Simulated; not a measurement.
Single-point calculation, with input and output: SiCl$_{2}$

The run: single-point calculation of SiCl$_{2}$. Method and program: r2SCAN0/cc-pVTZ, RKS.

The geometry comes from this level: PBE0-D4/def2-TZVP.

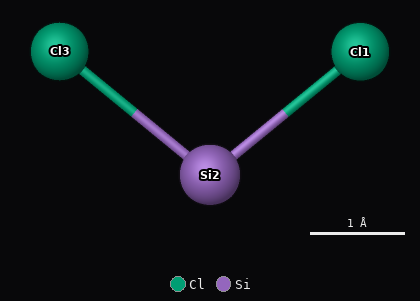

Figure 1. The structure as given in the input (ball-and-stick view, seen on its broad side; atoms are numbered from 1 in the order of the input). Bond lengths as drawn: Cl–Si 2.08 Å.

Input:
```yaml
crystal:
  periodic: [false, false, false]
  atoms:
    - {symbol: Cl, position_ang: [0.293800, 1.603800, 0.338000]}
    - {symbol: Si, position_ang: [-0.770100, -0.010400, -0.422000]}
    - {symbol: Cl, position_ang: [0.476300, -1.593400, 0.084000]}
basis:
  gaussian:
    orbitals: cc-pVTZ
accuracy: high
output:
  orbitals: {seedname: orbitals}
hamiltonian:
  xc: {name: r2SCAN0}
total_charge: 0
```

Machine: 1 thread of Arm Neoverse V1, 24 GiB of memory available, shared host.

Launched with:
```bash
dft run run.yaml --threads 1 --pin off --max-ram 3480MiB --events-out events.jsonl --progress --plain --runs-dir runs
```

Output:
```
Functional definition: r2SCAN0
  name "r2SCAN0"
  parameter a = 0.25
  parameter k0 = 0.174
  parameter k1 = 0.065
  parameter a1 = 4.9479
  exchange = (1 - a)*r2scan_x(k0 = k0, k1 = k1, a1 = a1) + a*exact_x
  correlation = r2scan_c
1569 factors; integrals over basis functions are off by at most 3.2e-9 eV
mean field evaluation 1: about -32922.7571 eV, gradient 1.4e1 eV
mean field evaluation 2: about -32922.6250 eV, gradient 1.6e1 eV
mean field evaluation 4: about -32923.2890 eV, gradient 4.9e-1 eV
mean field evaluation 8: about -32923.3868 eV, gradient 2.2e-2 eV
mean field evaluation 16: about -32923.3868 eV, gradient 3.1e-6 eV
mean field -32923.38683647 eV, -1209.9121499670 hartree, gradient 9.6e-8 eV, S^2 0.000000; 0 other end points of the search recorded, 0 dependent functions left out
reference -32923.38683686 eV, -1209.9121499814 hartree; 24, 24 occupied and 78, 78 virtual orbitals, 1569 factors
Total energy: -32923.38683686 eV, -1209.9121499814 hartree
```

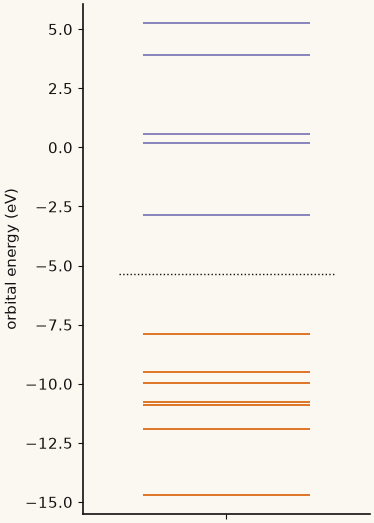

Figure 2. Orbital energies near the frontier; the dotted line parts filled from empty levels, and levels within 0.02 eV of each other stand side by side. Highest filled −7.89 eV, lowest empty −2.84 eV, 5.05 eV apart.

Summary:

- outcome: converged
- total energy: −1209.912150 hartree
- basis functions: 102
- SCF solution under orbital rotations: stable
- HOMO: −7.89 eV
- LUMO: −2.84 eV
- wall time: 15 s
- peak memory: 0.32 GiB
